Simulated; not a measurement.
The calculation's input:

```
crystal:
  periodic: [false, false, false]
  atoms:
    - {symbol: B, position_ang: [-0.918877, 2.231132, 0.260859]}
    - {symbol: C, position_ang: [0.765199, -0.829730, 0.725435]}
    - {symbol: C, position_ang: [0.045833, -1.451506, -0.458618]}
    - {symbol: N, position_ang: [-0.677484, 2.344394, -0.943662]}
    - {symbol: H, position_ang: [1.342705, 0.046891, 0.421580]}
    - {symbol: F, position_ang: [-1.180294, 2.120036, 1.522474]}
    - {symbol: H, position_ang: [1.458602, -1.535554, 1.189118]}
    - {symbol: H, position_ang: [0.061609, -0.511648, 1.499296]}
    - {symbol: H, position_ang: [0.753066, -1.784168, -1.222302]}
    - {symbol: H, position_ang: [-0.543536, -2.320554, -0.156316]}
    - {symbol: H, position_ang: [-0.632230, -0.735944, -0.929361]}
    - {symbol: H, position_ang: [-0.474592, 2.426552, -1.908605]}
basis:
  gaussian: {orbitals: def2-TZVPP}
hamiltonian: {xc: pbe0, dispersion: d4}
output: {orbitals: {seedname: orbitals}}
```

Launched as:

```sh
dft run in.yaml --threads 4 --pin off --events-out ev --progress --plain --max-ram 9574MiB
```

The product side of a reaction path; geometry: PBE0-D4/def2-TZVP.

Computed with RKS PBE0-D4/def2-TZVPP.

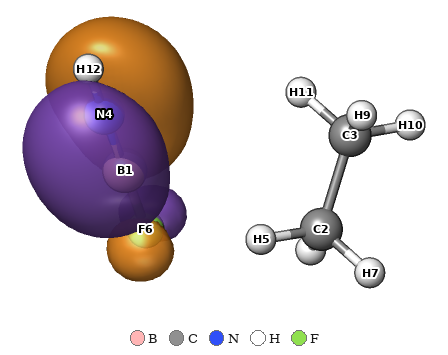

BFHN···C$_{2}$H$_{6}$. The HOMO−1 at ±0.1 Å⁻³ᐟ² (orange and purple are the two phases), seen at a tilt.

Question: Describe this orbital and give its energy.

Answer: Its weight (Hirshfeld) is mainly on N4 (about 65 %) and B1 (about 25 %). Its energy is −8.45 eV.

Cost: the PBE0-D4/def2-TZVPP run behind this (12 atoms in its input) took 2.1 s of wall time on 4 threads of Arm Neoverse V2. The host was shared, and the program was a development build.
